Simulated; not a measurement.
**Run report: HfH₂ClO₂F, molecular dynamics (part 4 of 4)**

Continued. System: HfH₂ClO₂F. Method: RHF/def2-SVP. It belongs to a series of runs on one base structure; here: dynamics from the start.

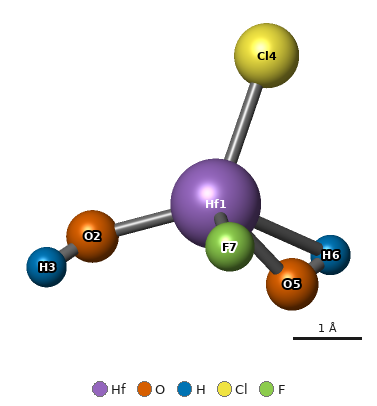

The geometry at step 127 of the log (ball-and-stick view, seen at a tilt; atoms are numbered from 1 in the order of the input).

Trajectory as extended XYZ, continued:
```
7
Properties=species:S:1:pos:R:3:forces:R:3 step=103 time_fs=51.5 energy=-20606.20902 temperature=675.9
Hf   -0.1094   -0.1423   -0.0283   -1.9520   0.4313   0.3901
O    -0.5255   -0.1926    1.8691    0.1277  -0.3460   0.3337
H    -0.8733   -0.4897    2.7127    0.4368   0.4400  -1.0014
Cl    2.1417    0.2514   -0.7310    0.2935  -0.1809   0.0673
O    -1.1026    1.3644   -0.7872    0.6401  -0.0239  -0.1817
H    -1.1264    2.1844   -1.2801   -0.0870  -0.8069   0.4993
F    -0.9635   -1.7874   -0.6097    0.5409   0.4863  -0.1073
7
Properties=species:S:1:pos:R:3:forces:R:3 step=106 time_fs=53.0 energy=-20606.13087 temperature=561.2
Hf   -0.1079   -0.1432   -0.0276   -2.2383   0.4485   0.2537
O    -0.5254   -0.1858    1.8725    0.0370  -0.4818   0.3655
H    -0.9001   -0.5268    2.6918    0.5383   0.5576  -1.1052
Cl    2.1410    0.2529   -0.7317    0.2736  -0.1737   0.0729
O    -1.1149    1.3749   -0.7919    0.7329  -2.9313   1.5576
H    -1.0486    2.1519   -1.2624    0.0046   1.8919  -1.1321
F    -0.9692   -1.7930   -0.6135    0.6519   0.6888  -0.0123
7
Properties=species:S:1:pos:R:3:forces:R:3 step=109 time_fs=54.5 energy=-20606.10913 temperature=528.6
Hf   -0.1066   -0.1440   -0.0269   -2.4379   0.4238   0.1390
O    -0.5252   -0.1796    1.8763    0.4969  -0.0987  -0.7312
H    -0.9164   -0.5529    2.6490    0.0764   0.1488  -0.0497
Cl    2.1406    0.2544   -0.7323    0.2595  -0.1629   0.0756
O    -1.1263    1.3817   -0.7948    0.7476  -2.6274   1.3745
H    -0.9703    2.1544   -1.2657    0.1146   1.4595  -0.8808
F    -0.9741   -1.7979   -0.6173    0.7428   0.8568   0.0726
7
Properties=species:S:1:pos:R:3:forces:R:3 step=111 time_fs=55.5 energy=-20606.09140 temperature=502.0
Hf   -0.1059   -0.1445   -0.0264   -2.5276   0.4016   0.0572
O    -0.5247   -0.1755    1.8784    0.9066   0.2827  -1.5368
H    -0.9256   -0.5679    2.6182   -0.3430  -0.2528   0.7576
Cl    2.1404    0.2552   -0.7327    0.2565  -0.1547   0.0757
O    -1.1333    1.3843   -0.7956    1.1877  -0.8688   0.3037
H    -0.9169    2.1747   -1.2791   -0.2711  -0.3537   0.2202
F    -0.9769   -1.8006   -0.6199    0.7909   0.9458   0.1225
7
Properties=species:S:1:pos:R:3:forces:R:3 step=114 time_fs=57.0 energy=-20605.98026 temperature=335.5
Hf   -0.1052   -0.1452   -0.0257   -2.6188   0.3756  -0.0900
O    -0.5229   -0.1691    1.8798    0.9629   0.3393  -1.5853
H    -0.9459   -0.5953    2.5859   -0.4241  -0.3388   0.8566
Cl    2.1402    0.2565   -0.7333    0.2542  -0.1433   0.0758
O    -1.1424    1.3873   -0.7966    1.9197   0.7868  -0.7125
H    -0.8429    2.1952   -1.2930   -0.9388  -2.0664   1.2684
F    -0.9804   -1.8037   -0.6235    0.8450   1.0469   0.1869
7
Properties=species:S:1:pos:R:3:forces:R:3 step=116 time_fs=58.0 energy=-20605.95653 temperature=299.5
Hf   -0.1048   -0.1457   -0.0252   -2.6589   0.3593  -0.1976
O    -0.5210   -0.1646    1.8795    0.5337  -0.0880  -0.8495
H    -0.9645   -0.6176    2.5745   -0.0161   0.0716   0.1793
Cl    2.1402    0.2573   -0.7336    0.2487  -0.1364   0.0770
O    -1.1471    1.3898   -0.7978    2.1142   0.7668  -0.7051
H    -0.8038    2.1864   -1.2885   -1.0916  -2.0687   1.2729
F    -0.9822   -1.8052   -0.6259    0.8700   1.0954   0.2230
7
Properties=species:S:1:pos:R:3:forces:R:3 step=119 time_fs=59.5 energy=-20605.97357 temperature=325.1
Hf   -0.1046   -0.1463   -0.0245   -2.6891   0.3270  -0.3490
O    -0.5176   -0.1580    1.8783   -0.1326  -0.7622   0.1531
H    -0.9913   -0.6484    2.5585    0.6140   0.7226  -0.7205
Cl    2.1403    0.2584   -0.7341    0.2288  -0.1266   0.0810
O    -1.1518    1.3942   -0.8001    1.6234  -0.8552   0.2867
H    -0.7636    2.1393   -1.2609   -0.5376  -0.4503   0.2815
F    -0.9840   -1.8063   -0.6292    0.8931   1.1446   0.2673
7
Properties=species:S:1:pos:R:3:forces:R:3 step=122 time_fs=61.0 energy=-20605.90098 temperature=217.2
Hf   -0.1047   -0.1470   -0.0239   -2.6681   0.2870  -0.4755
O    -0.5143   -0.1523    1.8772   -0.1988  -0.8229   0.1979
H    -1.0059   -0.6646    2.5287    0.6369   0.7566  -0.6562
Cl    2.1405    0.2595   -0.7345    0.1999  -0.1176   0.0866
O    -1.1545    1.3974   -0.8021    0.3486  -3.2788   1.7843
H    -0.7333    2.0841   -1.2283    0.7822   2.0102  -1.2370
F    -0.9849   -1.8062   -0.6322    0.8994   1.1655   0.3000
7
Properties=species:S:1:pos:R:3:forces:R:3 step=124 time_fs=62.0 energy=-20605.88407 temperature=192.0
Hf   -0.1050   -0.1473   -0.0234   -2.6177   0.2681  -0.5535
O    -0.5123   -0.1491    1.8765    0.1547  -0.4486  -0.2818
H    -1.0081   -0.6665    2.5007    0.2489   0.3610  -0.0940
Cl    2.1407    0.2601   -0.7348    0.1846  -0.1121   0.0893
O    -1.1558    1.3973   -0.8022    0.1734  -3.4366   1.8865
H    -0.7059    2.0673   -1.2188    0.9638   2.2092  -1.3604
F    -0.9849   -1.8053   -0.6340    0.8922   1.1590   0.3140
7
Properties=species:S:1:pos:R:3:forces:R:3 step=127 time_fs=63.5 energy=-20605.91129 temperature=232.6
Hf   -0.1056   -0.1479   -0.0229   -2.4864   0.2669  -0.6781
O    -0.5089   -0.1447    1.8752    0.8675   0.3088  -1.1082
H    -1.0087   -0.6647    2.4592   -0.5232  -0.4294   0.8838
Cl    2.1411    0.2611   -0.7352    0.1744  -0.1056   0.0909
O    -1.1575    1.3935   -0.8004    1.5587  -1.2592   0.5449
H    -0.6508    2.0766   -1.2258   -0.4524   0.1058  -0.0544
F    -0.9840   -1.8029   -0.6365    0.8613   1.1127   0.3211
7
Properties=species:S:1:pos:R:3:forces:R:3 step=129 time_fs=64.5 energy=-20605.87057 temperature=172.8
Hf   -0.1062   -0.1483   -0.0226   -2.3648   0.2754  -0.7642
O    -0.5061   -0.1416    1.8735    0.9499   0.4121  -1.1236
H    -1.0141   -0.6673    2.4405   -0.6476  -0.5506   1.0194
Cl    2.1415    0.2617   -0.7354    0.1715  -0.1029   0.0915
O    -1.1575    1.3899   -0.7986    2.4361   0.0151  -0.2375
H    -0.6171    2.0874   -1.2332   -1.3720  -1.1070   0.6988
F    -0.9829   -1.8006   -0.6379    0.8270   1.0579   0.3157
7
Properties=species:S:1:pos:R:3:forces:R:3 step=132 time_fs=66.0 energy=-20605.85768 temperature=154.3
Hf   -0.1073   -0.1488   -0.0221   -2.1417   0.2757  -0.8773
O    -0.5009   -0.1366    1.8699    0.2321  -0.2805  -0.2048
H    -1.0324   -0.6796    2.4291    0.0083   0.1257   0.2978
Cl    2.1421    0.2625   -0.7356    0.1611  -0.1006   0.0933
O    -1.1548    1.3844   -0.7963    2.7184   0.5273  -0.5396
H    -0.5918    2.0830   -1.2313   -1.7349  -1.4922   0.9381
F    -0.9804   -1.7962   -0.6397    0.7568   0.9445   0.2926
7
Properties=species:S:1:pos:R:3:forces:R:3 step=134 time_fs=67.0 energy=-20605.89993 temperature=219.0
Hf   -0.1082   -0.1491   -0.0219   -1.9696   0.2629  -0.9299
O    -0.4972   -0.1334    1.8672   -0.3366  -0.8170   0.4638
H    -1.0456   -0.6875    2.4262    0.5371   0.6561  -0.2405
Cl    2.1425    0.2630   -0.7357    0.1459  -0.1000   0.0960
O    -1.1510    1.3812   -0.7952    2.1551  -0.0663  -0.1600
H    -0.5952    2.0628   -1.2191   -1.2317  -0.7882   0.5023
F    -0.9783   -1.7926   -0.6408    0.6999   0.8526   0.2683
7
Properties=species:S:1:pos:R:3:forces:R:3 step=137 time_fs=68.5 energy=-20605.91172 temperature=238.8
Hf   -0.1098   -0.1495   -0.0217   -1.6724   0.2397  -0.9688
O    -0.4920   -0.1296    1.8638   -0.6330  -1.0480   0.8394
H    -1.0553   -0.6869    2.4170    0.7740   0.8780  -0.4374
Cl    2.1433    0.2637   -0.7359    0.1137  -0.1021   0.1025
O    -1.1430    1.3759   -0.7934    0.3653  -2.0818   1.1060
H    -0.6188    2.0228   -1.1947    0.4503   1.4199  -0.8619
F    -0.9744   -1.7864   -0.6421    0.6021   0.6944   0.2203
7
Properties=species:S:1:pos:R:3:forces:R:3 step=140 time_fs=70.0 energy=-20605.91296 temperature=244.5
Hf   -0.1115   -0.1500   -0.0215   -1.3214   0.2428  -0.9713
O    -0.4875   -0.1270    1.8614   -0.1065  -0.4799   0.3776
H    -1.0497   -0.6688    2.3998    0.1871   0.2976   0.1850
Cl    2.1441    0.2644   -0.7360    0.0880  -0.1081   0.1085
O    -1.1344    1.3679   -0.7903   -0.4596  -2.8227   1.5820
H    -0.6343    2.0115   -1.1876    1.1243   2.3640  -1.4389
F    -0.9699   -1.7794   -0.6432    0.4881   0.5063   0.1571
7
Properties=species:S:1:pos:R:3:forces:R:3 step=142 time_fs=71.0 energy=-20605.97827 temperature=343.8
Hf   -0.1128   -0.1502   -0.0215   -1.0578   0.2596  -0.9548
O    -0.4847   -0.1257    1.8601    0.4602   0.0842  -0.1260
H    -1.0428   -0.6522    2.3895   -0.4184  -0.2735   0.7916
Cl    2.1447    0.2648   -0.7360    0.0815  -0.1132   0.1102
O    -1.1289    1.3605   -0.7870    0.3676  -1.3976   0.7214
H    -0.6322    2.0308   -1.1993    0.1654   1.0805  -0.6472
F    -0.9665   -1.7744   -0.6438    0.4015   0.3599   0.1049
7
Properties=species:S:1:pos:R:3:forces:R:3 step=145 time_fs=72.5 energy=-20605.98041 temperature=351.9
Hf   -0.1148   -0.1506   -0.0216   -0.6296   0.2756  -0.8918
O    -0.4798   -0.1237    1.8580    0.6915   0.3248  -0.2622
H    -1.0408   -0.6329    2.3891   -0.6991  -0.5151   1.0762
Cl    2.1456    0.2654   -0.7360    0.0798  -0.1217   0.1103
O    -1.1201    1.3481   -0.7815    1.5860   1.0939  -0.7702
H    -0.6293    2.0742   -1.2253   -1.2856  -1.1693   0.7262
F    -0.9610   -1.7665   -0.6446    0.2570   0.1119   0.0115
7
Properties=species:S:1:pos:R:3:forces:R:3 step=147 time_fs=73.5 energy=-20605.97157 temperature=341.0
Hf   -0.1162   -0.1509   -0.0217   -0.3365   0.2682  -0.8177
O    -0.4761   -0.1221    1.8564    0.1942  -0.0961   0.2830
H    -1.0474   -0.6258    2.4013   -0.2266  -0.0872   0.6195
Cl    2.1463    0.2657   -0.7360    0.0759  -0.1279   0.1104
O    -1.1131    1.3404   -0.7782    1.7120   1.9136  -1.2451
H    -0.6408    2.0923   -1.2359   -1.5731  -1.8044   1.1085
F    -0.9572   -1.7611   -0.6452    0.1541  -0.0662  -0.0587
7
Properties=species:S:1:pos:R:3:forces:R:3 step=150 time_fs=75.0 energy=-20606.03534 temperature=440.9
Hf   -0.1184   -0.1512   -0.0220    0.0903   0.2406  -0.6539
O    -0.4704   -0.1199    1.8545   -0.7179  -0.8220   1.2671
H    -1.0594   -0.6150    2.4288    0.6602   0.6548  -0.2686
Cl    2.1473    0.2662   -0.7358    0.0575  -0.1390   0.1133
O    -1.1007    1.3310   -0.7747    0.9803   1.5693  -1.0067
H    -0.6853    2.0885   -1.2327   -1.0683  -1.1660   0.7192
F    -0.9513   -1.7532   -0.6461   -0.0020  -0.3376  -0.1703
```

This output came from the following input.

The input:
```yaml
crystal:
  periodic: [false, false, false]
  atoms:
    - { symbol: Hf, position_ang: [-0.143422, -0.119163, -0.03303] }
    - { symbol: O, position_ang: [-0.303523, -0.160135, 1.875935] }
    - { symbol: H, position_ang: [-0.406141, -0.152688, 2.809457] }
    - { symbol: Cl, position_ang: [2.16391, 0.136966, -0.654624] }
    - { symbol: O, position_ang: [-1.18136, 1.310061, -0.775641] }
    - { symbol: H, position_ang: [-1.70283, 2.017493, -1.106756] }
    - { symbol: F, position_ang: [-0.800134, -1.782134, -0.737742] }
basis:
  gaussian: { orbitals: def2-SVP }
hamiltonian:
  xc: hf
md:
  timestep: 0.5
  n_steps: 150
  ensemble: nvt_nose_hoover
  temperature: 1000.0
  initial_velocities: maxwell_boltzmann
  seed: 758544
  nose_hoover: { tau: 100.0, chain_length: 3 }
  temperature_schedule:
    - { n_steps: 37, end_temperature: 1000.0 }
    - { n_steps: 113, end_temperature: 250.0 }
```

Run as:
```bash
dft run input.yaml --threads 1 --pin off --max-ram 2048MiB --backend cpu --events-out ev --progress --plain --runs-dir out
```

Summary:

```csv
quantity,value
outcome,finished
mean temperature over the second half,462 K
trajectory,"150 steps, 75 fs"
ensemble,nvt_nose_hoover
temperature in the input,1000.0 K
time step,0.5 fs
potential energy (last step),−20606.0353 eV
mean-field energy (last step),−20606.0353 eV
largest force (length of the vector) (last step),2.106 eV/Å
hardware,"1 thread of Intel Xeon (Granite Rapids), 32 GiB of memory available, shared host"
wall time,3.9 min
peak memory,0.21 GiB
```

So short a trajectory is not equilibrated. The thermostat's set value was ramped during the run, so the run isn't at equilibrium.
